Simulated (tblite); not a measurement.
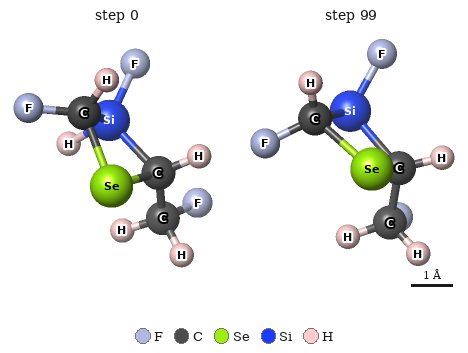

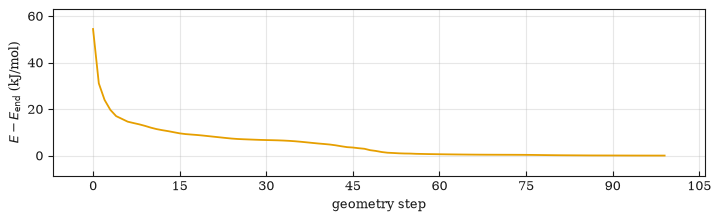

First and last geometry of a relaxation of C₃H₅F₃SeSi, with the history of the run. A ball-and-stick model, seen from a free direction.

Theory: GFN2-xTB geometry optimisation, gas phase in tblite 0.8.0. 

Q: What do the curves and the structures tell?

A: It converged. The largest move after the best rigid fit is that of an F atom, 0.94 Å. By element the largest moves are F 0.94 Å, H 0.87 Å, Se 0.80 Å, Si 0.31 Å, C 0.27 Å. Near-neighbour distances that change, for instance: F–Si 1.680 → 1.608 Å, C–Si 1.851 → 1.917 Å, C–Si 1.869 → 1.930 Å, C–Se 1.944 → 1.999 Å. Among the angles between lasting bonds that change: C–Si–H 110.8° → 121.5°, Si–C–H 111.6° → 119.6°, C–Si–F 115.2° → 107.9°. Among other motions, torsion angles change about C–Si by about 40°, C–Si by about 35°, C–Se by about 35°. After 99 geometry steps the energy has fallen by 54.4 kJ/mol.

Run time: the GFN2-xTB geometry optimisation behind this (13 atoms in its input) needed 1.1 s on one thread of Arm Neoverse N1, with a peak memory of 0.18 GiB. The host was shared with other jobs.
